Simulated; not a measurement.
# Run report: C2H8N2OSi, nudged elastic band (part 1 of 2)

C2H8N2OSi, computed with RKS PBE/def2-SVP.

The run did not end well. One setting was made poor on purpose. It belongs to a series of runs on one base structure; here: band between the two ends.

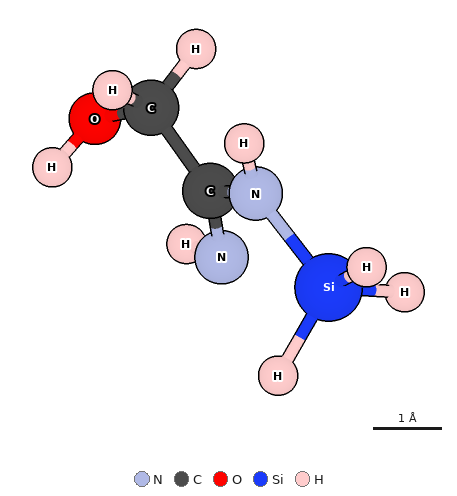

*The starting structure (ball-and-stick view, seen at a tilt).*

### What the run reported

| quantity | value |
| --- | --- |
| outcome | not converged |
| barrier, forward (band not converged) | 2.580 eV |
| barrier, backward | 2.588 eV |
| hardware | 2 threads of Intel Xeon @ 2.50GHz (Skylake/Cascade Lake), 16 GiB of memory available, shared host |
| wall time | 18 min (CPU time 35 min) |
| peak memory | 0.2 GiB |

The run did not converge: “NEB band did not converge after 44 iterations: max|band force component| = 1.24e0 eV/Å (threshold 5.0e-2); raise `neb.max_iterations` in a new run, which can start from the last band evaluated (`neb.initial_path`, with `crystal.atoms` and `neb.final_atoms` set to its first and last images), add images, or start from endpoints closer to local minima …” Its last values are not results. A deliberately poor setting: step length.

### Input file
```yaml
crystal:
  periodic: [false, false, false]
  atoms:
    - { symbol: "N", position_ang: [-0.012248, 0.257287, -1.397576] }
    - { symbol: C, position_ang: [0.312317, 0.12272, -0.156481] }
    - { symbol: C, position_ang: [1.636929, 0.585758, 0.452111] }
    - { symbol: O, position_ang: [2.36893, 1.424648, -0.411304] }
    - { symbol: "N", position_ang: [-0.580196, -0.505014, 0.686556] }
    - { symbol: Si, position_ang: [-2.097926, -1.113806, -0.019093] }
    - { symbol: H, position_ang: [0.771443, 0.691348, -1.911046] }
    - { symbol: H, position_ang: [2.270016, -0.30801, 0.644769] }
    - { symbol: H, position_ang: [1.439975, 1.052659, 1.450742] }
    - { symbol: H, position_ang: [1.844258, 2.239217, -0.530331] }
    - { symbol: H, position_ang: [-0.360023, -0.564398, 1.681247] }
    - { symbol: H, position_ang: [-2.959382, -0.011901, -0.562743] }
    - { symbol: H, position_ang: [-2.795806, -1.73637, 1.163624] }
    - { symbol: H, position_ang: [-1.851085, -2.163338, -1.061676] }
basis:
  gaussian: { orbitals: def2-SVP }
hamiltonian:
  xc: pbe
neb:
  order_check: false
  images: 9
  f_tol: 0.05
  max_iterations: 44
  max_displacement: 0.02
  optimiser: lbfgs
  final_atoms:
    - { symbol: "N", position_ang: [0.32325403, 0.70879493, -1.33672428] }
    - { symbol: C, position_ang: [0.43630846, 0.26209822, -0.13300374] }
    - { symbol: C, position_ang: [1.75809362, 0.60027619, 0.55778601] }
    - { symbol: O, position_ang: [2.57634562, 1.34378717, -0.28183119] }
    - { symbol: "N", position_ang: [-0.48277262, -0.47461377, 0.59155271] }
    - { symbol: Si, position_ang: [-2.0771589, -0.99303678, 0.01311558] }
    - { symbol: H, position_ang: [2.02048392, 1.42038129, -1.10496062] }
    - { symbol: H, position_ang: [2.23442992, -0.36615212, 0.87209505] }
    - { symbol: H, position_ang: [1.51696408, 1.14455051, 1.50906271] }
    - { symbol: H, position_ang: [-0.564938, 0.4848716, -1.80888802] }
    - { symbol: H, position_ang: [-0.19265883, -0.72792079, 1.54048985] }
    - { symbol: H, position_ang: [-2.92784211, 0.19188972, -0.3541804] }
    - { symbol: H, position_ang: [-2.68228156, -1.7454684, 1.1604943] }
    - { symbol: H, position_ang: [-1.95102562, -1.87865777, -1.19620896] }
  initial_path:
    images:
      - { positions_ang: [[-0.012248, 0.257287, -1.397576], [0.312317, 0.12272, -0.156481], [1.636929, 0.585758, 0.452111], [2.36893, 1.424648, -0.411304], [-0.580196, -0.505014, 0.686556], [-2.097926, -1.113806, -0.019093], [0.771443, 0.691348, -1.911046], [2.270016, -0.30801, 0.644769], [1.439975, 1.052659, 1.450742], [1.844258, 2.239217, -0.530331], [-0.360023, -0.564398, 1.681247], [-2.959382, -0.011901, -0.562743], [-2.795806, -1.73637, 1.163624], [-1.851085, -2.163338, -1.061676]] }
      - { positions_ang: [[0.01871007, 0.31680695, -1.395809], [0.3032907, 0.15240447, -0.15657868], [1.63131241, 0.58729834, 0.45380397], [2.36271268, 1.47605717, -0.37112888], [-0.59687674, -0.46986627, 0.67483528], [-2.08481457, -1.09941772, -0.01136466], [0.81608345, 0.75756357, -1.87836331], [2.27915756, -0.30159057, 0.59282947], [1.4573666, 1.0153591, 1.47531232], [1.71411346, 2.03271437, -0.58370632], [-0.35750845, -0.59887523, 1.65083344], [-2.93882801, -0.02807494, -0.59284531], [-2.80554631, -1.69002706, 1.16773321], [-1.81197085, -2.17955218, -0.99675254]] }
      - { positions_ang: [[0.04966814, 0.3763269, -1.39404201], [0.29426439, 0.18208894, -0.15667635], [1.62569581, 0.58883868, 0.45549694], [2.35649537, 1.52746634, -0.33095376], [-0.61355748, -0.43471855, 0.66311456], [-2.07170314, -1.08502944, -0.00363632], [0.86072391, 0.82377914, -1.84568061], [2.28829911, -0.29517113, 0.54088994], [1.4747582, 0.97805921, 1.49988264], [1.58396892, 1.82621175, -0.63708163], [-0.35499389, -0.63335246, 1.62041988], [-2.91827402, -0.04424888, -0.62294761], [-2.81528662, -1.64368413, 1.17184242], [-1.77285669, -2.19576637, -0.93182908]] }
      - { positions_ang: [[0.08062622, 0.43584684, -1.39227501], [0.28523809, 0.21177341, -0.15677403], [1.62007922, 0.59037901, 0.45718991], [2.35027805, 1.57887551, -0.29077864], [-0.63023822, -0.39957082, 0.65139384], [-2.05859171, -1.07064116, 0.00409202], [0.90536436, 0.8899947, -1.81299792], [2.29744067, -0.2887517, 0.48895041], [1.49214981, 0.94075931, 1.52445296], [1.45382437, 1.61970912, -0.69045695], [-0.35247934, -0.66782969, 1.59000632], [-2.89772003, -0.06042282, -0.65304992], [-2.82502694, -1.59734119, 1.17595163], [-1.73374254, -2.21198055, -0.86690562]] }
      - { positions_ang: [[0.11158429, 0.49536679, -1.39050802], [0.27621178, 0.24145788, -0.1568717], [1.61446262, 0.59191935, 0.45888288], [2.34406073, 1.63028469, -0.25060352], [-0.64691896, -0.3644231, 0.63967313], [-2.04548028, -1.05625288, 0.01182036], [0.95000482, 0.95621027, -1.78031523], [2.30658222, -0.28233226, 0.43701087], [1.50954141, 0.90345942, 1.54902328], [1.32367983, 1.4132065, -0.74383226], [-0.34996479, -0.70230692, 1.55959275], [-2.87716605, -0.07659676, -0.68315222], [-2.83476725, -1.55099825, 1.18006084], [-1.69462839, -2.22819474, -0.80198216]] }
      - { positions_ang: [[0.14254236, 0.55488674, -1.38874102], [0.26718548, 0.27114235, -0.15696938], [1.60884603, 0.59345969, 0.46057585], [2.33784342, 1.68169386, -0.21042841], [-0.6635997, -0.32927537, 0.62795241], [-2.03236885, -1.0418646, 0.0195487], [0.99464527, 1.02242584, -1.74763254], [2.31572378, -0.27591283, 0.38507134], [1.52693301, 0.86615952, 1.5735936], [1.19353529, 1.20670387, -0.79720758], [-0.34745024, -0.73678415, 1.52917919], [-2.85661206, -0.0927707, -0.71325453], [-2.84450756, -1.50465532, 1.18417005], [-1.65551423, -2.24440892, -0.7370587]] }
      - { positions_ang: [[0.1786847, 0.58566838, -1.37833768], [0.30101008, 0.26933352, -0.15217625], [1.63869555, 0.59482299, 0.48001788], [2.38554386, 1.61411252, -0.22470896], [-0.62743428, -0.35834305, 0.62067247], [-2.04132686, -1.03209903, 0.01826207], [1.199813, 1.10201693, -1.61909815], [2.29946501, -0.29396069, 0.48247608], [1.52493922, 0.92183772, 1.56068742], [0.84184063, 1.06233742, -0.99954367], [-0.31649195, -0.73501148, 1.53144132], [-2.87085807, -0.03583861, -0.6414397], [-2.81206236, -1.55281793, 1.1794349], [-1.71461651, -2.17125869, -0.82888875]] }
      - { positions_ang: [[0.21482703, 0.61645002, -1.36793433], [0.33483467, 0.2675247, -0.14738312], [1.66854506, 0.59618629, 0.49945992], [2.4332443, 1.54653118, -0.23898952], [-0.59126887, -0.38741073, 0.61339253], [-2.05028487, -1.02233347, 0.01697545], [1.40498073, 1.18160802, -1.49056377], [2.28320623, -0.31200854, 0.57988083], [1.52294544, 0.97751592, 1.54778125], [0.49014597, 0.91797096, -1.20187975], [-0.28553367, -0.7332388, 1.53370345], [-2.88510408, 0.02109347, -0.56962488], [-2.77961716, -1.60098055, 1.17469975], [-1.77371879, -2.09810846, -0.9207188]] }
      - { positions_ang: [[0.25096936, 0.64723165, -1.35753098], [0.36865927, 0.26571587, -0.14258999], [1.69839458, 0.59754959, 0.51890195], [2.48094474, 1.47894985, -0.25327007], [-0.55510345, -0.41647841, 0.60611259], [-2.05924288, -1.01256791, 0.01568883], [1.61014846, 1.26119911, -1.36202939], [2.26694746, -0.3300564, 0.67728557], [1.52095165, 1.03319411, 1.53487507], [0.13845132, 0.77360451, -1.40421584], [-0.25457539, -0.73146613, 1.53596559], [-2.89935009, 0.07802555, -0.49781005], [-2.74717196, -1.64914317, 1.1699646], [-1.83282106, -2.02495823, -1.01254886]] }
      - { positions_ang: [[0.2871117, 0.67801329, -1.34712763], [0.40248386, 0.26390704, -0.13779687], [1.7282441, 0.59891289, 0.53834398], [2.52864518, 1.41136851, -0.26755063], [-0.51893803, -0.44554609, 0.59883265], [-2.06820089, -1.00280234, 0.0144022], [1.81531619, 1.3407902, -1.233495], [2.25068869, -0.34810426, 0.77469031], [1.51895787, 1.08887231, 1.52196889], [-0.21324334, 0.62923805, -1.60655193], [-0.22361711, -0.72969346, 1.53822772], [-2.9135961, 0.13495764, -0.42599523], [-2.71472676, -1.69730578, 1.16522945], [-1.89192334, -1.951808, -1.10437891]] }
      - { positions_ang: [[0.32325403, 0.70879493, -1.33672428], [0.43630846, 0.26209822, -0.13300374], [1.75809362, 0.60027619, 0.55778601], [2.57634562, 1.34378717, -0.28183119], [-0.48277262, -0.47461377, 0.59155271], [-2.0771589, -0.99303678, 0.01311558], [2.02048392, 1.42038129, -1.10496062], [2.23442992, -0.36615212, 0.87209505], [1.51696408, 1.14455051, 1.50906271], [-0.564938, 0.4848716, -1.80888802], [-0.19265883, -0.72792079, 1.54048985], [-2.92784211, 0.19188972, -0.3541804], [-2.68228156, -1.7454684, 1.1604943], [-1.95102562, -1.87865777, -1.19620896]] }
```

Launch command:
```bash
dft run input.yaml --threads 2 --pin off --max-ram 3072MiB --backend cpu --events-out ev --progress --plain --runs-dir out
```

### What the program printed
```
Engine: dft, x86_64-unknown-linux-gnu
Functional definition: PBE
  parameter kappa = 0.804
  parameter beta = 0.06672455060314922
  exchange = pbe_x(kappa = kappa, mu = beta*pi^2/3)
  correlation = pbe_c(beta = beta)
1463 factors; their error is unknown
mean field evaluation 1: about -15076.7043 eV, gradient 7.5e1 eV
mean field evaluation 2: about -15040.3828 eV, gradient 1.4e2 eV
mean field evaluation 4: about -15087.8295 eV, gradient 2.0e1 eV
mean field evaluation 8: about -15088.6660 eV, gradient 1.8e-1 eV
mean field evaluation 16: about -15088.5762 eV, gradient 2.8e-3 eV
mean field -15088.57616085 eV, -554.4949465069 hartree, gradient 2.7e-5 eV, S^2 0.000000; 0 other end points of the search recorded, 0 dependent functions left out
the calculation of the forces begins
reference -15088.57620003 eV, -554.4949479470 hartree; 28, 28 occupied and 100, 100 virtual orbitals, 1463 factors
1463 factors; their error is unknown
mean field evaluation 32: about -15088.5844 eV, gradient 3.2e-1 eV
mean field -15088.58455863 eV, -554.4952551197 hartree, gradient 2.6e-5 eV, S^2 0.000000; 0 other end points of the search recorded, 0 dependent functions left out
[... from here on the field's lines of each further geometry are left out, up to the last ...]
NEB iter   1: max|band force component| = 2.015e3 eV/Å  barrier→ = 272.9358 eV  barrier← = 272.9442 eV  Δτ_max = 0.0200 Å  (344 SCF iters)
NEB iter   2: max|band force component| = 1.321e3 eV/Å  barrier→ = 196.6563 eV  barrier← = 196.6647 eV  Δτ_max = 0.0200 Å  (220 SCF iters)
NEB iter   3: max|band force component| = 9.243e2 eV/Å  barrier→ = 145.3651 eV  barrier← = 145.3735 eV  Δτ_max = 0.0200 Å  (229 SCF iters)
NEB iter   4: max|band force component| = 6.728e2 eV/Å  barrier→ = 109.1814 eV  barrier← = 109.1898 eV  Δτ_max = 0.0200 Å  (232 SCF iters)
NEB iter   5: max|band force component| = 5.025e2 eV/Å  barrier→ = 82.9719 eV  barrier← = 82.9803 eV  Δτ_max = 0.0200 Å  (230 SCF iters)
NEB iter   6: max|band force component| = 3.840e2 eV/Å  barrier→ = 63.9419 eV  barrier← = 63.9503 eV  Δτ_max = 0.0200 Å  (233 SCF iters)
NEB iter   7: max|band force component| = 2.990e2 eV/Å  barrier→ = 49.9390 eV  barrier← = 49.9474 eV  Δτ_max = 0.0200 Å  (246 SCF iters)
NEB iter   8: max|band force component| = 2.360e2 eV/Å  barrier→ = 39.4257 eV  barrier← = 39.4341 eV  Δτ_max = 0.0200 Å  (254 SCF iters)
NEB iter   9: max|band force component| = 1.880e2 eV/Å  barrier→ = 31.3711 eV  barrier← = 31.3795 eV  Δτ_max = 0.0200 Å  (256 SCF iters)
NEB iter  10: max|band force component| = 1.511e2 eV/Å  barrier→ = 25.2062 eV  barrier← = 25.2146 eV  Δτ_max = 0.0200 Å  (273 SCF iters)
NEB iter  11: max|band force component| = 1.226e2 eV/Å  barrier→ = 20.4609 eV  barrier← = 20.4693 eV  Δτ_max = 0.0200 Å  (294 SCF iters)
NEB iter  12: max|band force component| = 1.002e2 eV/Å  barrier→ = 16.7496 eV  barrier← = 16.7580 eV  Δτ_max = 0.0200 Å  (294 SCF iters)
NEB iter  13: max|band force component| = 8.237e1 eV/Å  barrier→ = 13.8079 eV  barrier← = 13.8163 eV  Δτ_max = 0.0200 Å  (289 SCF iters)
NEB iter  14: max|band force component| = 6.797e1 eV/Å  barrier→ = 11.4525 eV  barrier← = 11.4609 eV  Δτ_max = 0.0200 Å  (298 SCF iters)
NEB iter  15: max|band force component| = 5.625e1 eV/Å  barrier→ = 9.5537 eV  barrier← = 9.5621 eV  Δτ_max = 0.0200 Å  (299 SCF iters)
NEB iter  16: max|band force component| = 4.665e1 eV/Å  barrier→ = 8.0164 eV  barrier← = 8.0248 eV  Δτ_max = 0.0200 Å  (298 SCF iters)
NEB iter  17: max|band force component| = 3.870e1 eV/Å  barrier→ = 6.7677 eV  barrier← = 6.7761 eV  Δτ_max = 0.0200 Å  (296 SCF iters)
NEB iter  18: max|band force component| = 3.227e1 eV/Å  barrier→ = 5.7875 eV  barrier← = 5.7959 eV  Δτ_max = 0.0200 Å  (299 SCF iters)
NEB iter  19: max|band force component| = 2.712e1 eV/Å  barrier→ = 5.4196 eV  barrier← = 5.4280 eV  Δτ_max = 0.0200 Å  (299 SCF iters)
NEB iter  20: max|band force component| = 2.274e1 eV/Å  barrier→ = 5.2783 eV  barrier← = 5.2867 eV  Δτ_max = 0.0200 Å  (298 SCF iters)
NEB iter  21: max|band force component| = 1.900e1 eV/Å  barrier→ = 5.1375 eV  barrier← = 5.1458 eV  Δτ_max = 0.0200 Å  (299 SCF iters)
NEB iter  22: max|band force component| = 1.578e1 eV/Å  barrier→ = 4.9858 eV  barrier← = 4.9942 eV  Δτ_max = 0.0200 Å  (297 SCF iters)
NEB iter  23: max|band force component| = 1.300e1 eV/Å  barrier→ = 4.8266 eV  barrier← = 4.8350 eV  Δτ_max = 0.0200 Å  (295 SCF iters)
NEB iter  24: max|band force component| = 1.061e1 eV/Å  barrier→ = 4.6628 eV  barrier← = 4.6712 eV  Δτ_max = 0.0200 Å  (297 SCF iters)
NEB iter  25: max|band force component| = 8.571e0 eV/Å  barrier→ = 4.4971 eV  barrier← = 4.5055 eV  Δτ_max = 0.0200 Å  (297 SCF iters)
NEB iter  26: max|band force component| = 6.920e0 eV/Å  barrier→ = 4.3398 eV  barrier← = 4.3482 eV  Δτ_max = 0.0200 Å  (296 SCF iters)
NEB iter  27: max|band force component| = 5.622e0 eV/Å  barrier→ = 4.1946 eV  barrier← = 4.2030 eV  Δτ_max = 0.0200 Å  (287 SCF iters)
NEB iter  28: max|band force component| = 4.592e0 eV/Å  barrier→ = 4.0588 eV  barrier← = 4.0672 eV  Δτ_max = 0.0200 Å  (287 SCF iters)
NEB iter  29: max|band force component| = 3.762e0 eV/Å  barrier→ = 3.9302 eV  barrier← = 3.9386 eV  Δτ_max = 0.0200 Å  (285 SCF iters)
NEB iter  30: max|band force component| = 3.513e0 eV/Å  barrier→ = 3.8075 eV  barrier← = 3.8159 eV  Δτ_max = 0.0200 Å  (285 SCF iters)
NEB iter  31: max|band force component| = 3.347e0 eV/Å  barrier→ = 3.6897 eV  barrier← = 3.6981 eV  Δτ_max = 0.0200 Å  (287 SCF iters)
NEB iter  32: max|band force component| = 3.182e0 eV/Å  barrier→ = 3.5762 eV  barrier← = 3.5846 eV  Δτ_max = 0.0200 Å  (287 SCF iters)
NEB iter  33: max|band force component| = 3.015e0 eV/Å  barrier→ = 3.4667 eV  barrier← = 3.4751 eV  Δτ_max = 0.0200 Å  (284 SCF iters)
NEB iter  34: max|band force component| = 2.848e0 eV/Å  barrier→ = 3.3611 eV  barrier← = 3.3695 eV  Δτ_max = 0.0200 Å  (285 SCF iters)
NEB iter  35: max|band force component| = 2.683e0 eV/Å  barrier→ = 3.2596 eV  barrier← = 3.2680 eV  Δτ_max = 0.0200 Å  (283 SCF iters)
NEB iter  36: max|band force component| = 2.519e0 eV/Å  barrier→ = 3.1627 eV  barrier← = 3.1711 eV  Δτ_max = 0.0200 Å  (284 SCF iters)
NEB iter  37: max|band force component| = 2.348e0 eV/Å  barrier→ = 3.0702 eV  barrier← = 3.0786 eV  Δτ_max = 0.0200 Å  (287 SCF iters)
NEB iter  38: max|band force component| = 2.173e0 eV/Å  barrier→ = 2.9824 eV  barrier← = 2.9908 eV  Δτ_max = 0.0200 Å  (286 SCF iters)
NEB iter  39: max|band force component| = 2.003e0 eV/Å  barrier→ = 2.9006 eV  barrier← = 2.9090 eV  Δτ_max = 0.0200 Å  (286 SCF iters)
NEB iter  40: max|band force component| = 1.838e0 eV/Å  barrier→ = 2.8245 eV  barrier← = 2.8329 eV  Δτ_max = 0.0200 Å  (284 SCF iters)
NEB iter  41: max|band force component| = 1.669e0 eV/Å  barrier→ = 2.7538 eV  barrier← = 2.7622 eV  Δτ_max = 0.0200 Å  (287 SCF iters)
NEB iter  42: max|band force component| = 1.516e0 eV/Å  barrier→ = 2.6900 eV  barrier← = 2.6984 eV  Δτ_max = 0.0200 Å  (284 SCF iters)
NEB iter  43: max|band force component| = 1.384e0 eV/Å  barrier→ = 2.6327 eV  barrier← = 2.6411 eV  Δτ_max = 0.0200 Å  (286 SCF iters)
the calculation of the forces begins
reference -15088.05828540 eV, -554.4759149353 hartree; 28, 28 occupied and 100, 100 virtual orbitals, 1463 factors
these checks for a lower state are left out or cut short: starts, cluster_reference, orbital_swaps, neighbouring_geometries, increment
1463 factors; their error is unknown
mean field -15087.95015664 eV, -554.4719412765 hartree, gradient 9.2e-6 eV, S^2 0.000000; 0 other end points of the search recorded, 0 dependent functions left out
the calculation of the forces begins
reference -15087.95019402 eV, -554.4719426502 hartree; 28, 28 occupied and 100, 100 virtual orbitals, 1463 factors
NEB iter  44: max|band force component| = 1.243e0 eV/Å  barrier→ = 2.5798 eV  barrier← = 2.5882 eV  Δτ_max = 0.0200 Å  (288 SCF iters)
```

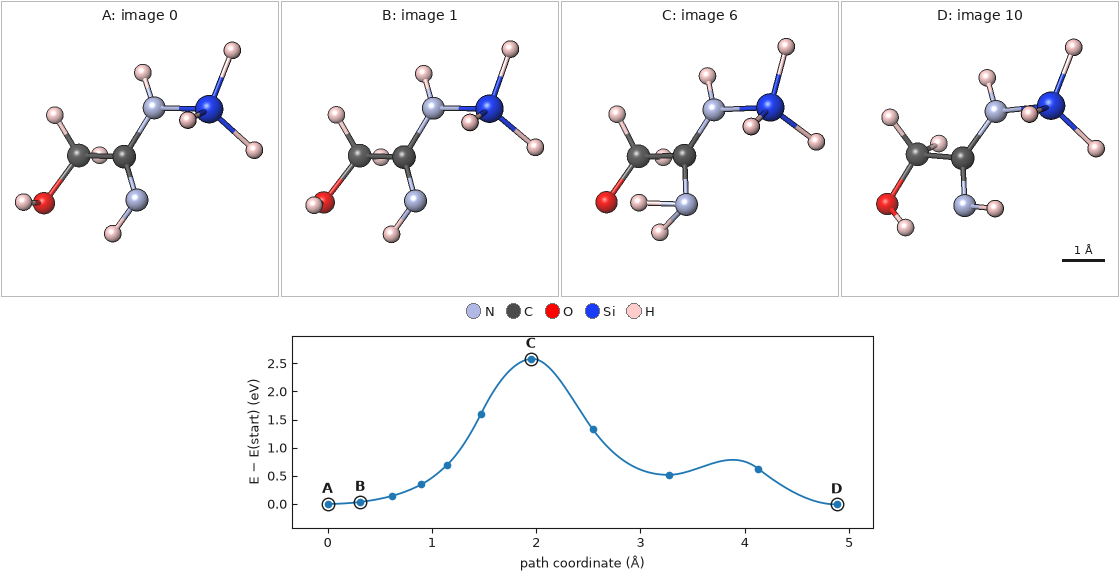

*Images of the last band (counted from 0; ball-and-stick, seen at a tilt) above the energy along the path; the line is a cubic interpolation that uses the forces.*

The highest image is number 6, 2.580 eV above the start and 2.588 eV above the end; the end lies 0.008 eV below the start. The path is 4.88 Å long. The band had not converged after 44 iterations.
